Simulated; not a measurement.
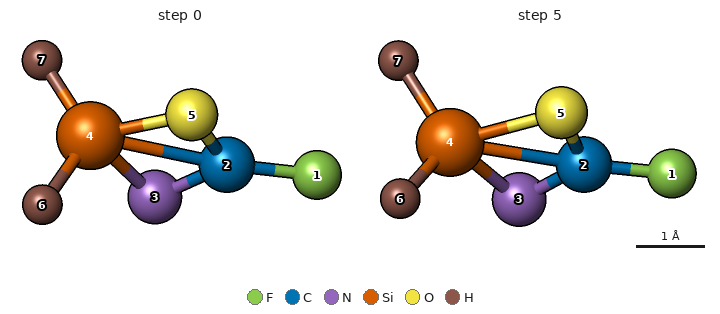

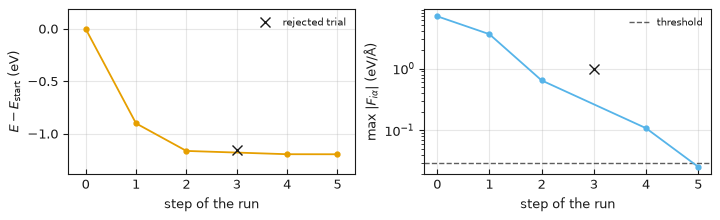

First and last geometry of a relaxation of CH₂FNOSi (coarse preliminary run), with the history of the run. Style: ball-and-stick. Shown at a tilt.

The start comes from a force field.

All numbers below come from RKS PBE-D4/def2-SVP. (force threshold 0.03 eV/Å; at most 200 steps)

Read the history and describe the run.

It converged. The energy falls by 1.195 eV in 4 accepted moves (5 points after the start). The largest force component goes from 7 to 0.026 eV/Å. The line search rejected the trial step at point 3 of the run, counted from 0. The largest move after the best rigid fit is that of O5, 0.15 Å. Largest moves by element: O 0.15 Å, N 0.13 Å, Si 0.12 Å, F 0.11 Å, H 0.10 Å, C 0.05 Å. Among the contacts that change: Si4–O5 1.599 → 1.792 Å, C2–Si4 2.122 → 2.056 Å, F1–C2 1.372 → 1.317 Å, Si4–H7 1.441 → 1.493 Å. Among the angles between lasting bonds that change: N3–C2–O5 104.1° → 118.3°, F1–C2–O5 127.0° → 115.0°, C2–O5–Si4 91.2° → 80.1°.

A run of the calculation behind this (7 atoms in its input) needed 9 s (wall time) on 2 threads of Arm Neoverse V2. Launch command: `dft run in.yaml --threads 2 --pin off --events-out ev --progress --plain --max-ram 4352MiB`. The host was shared with other jobs. The program was a development build.
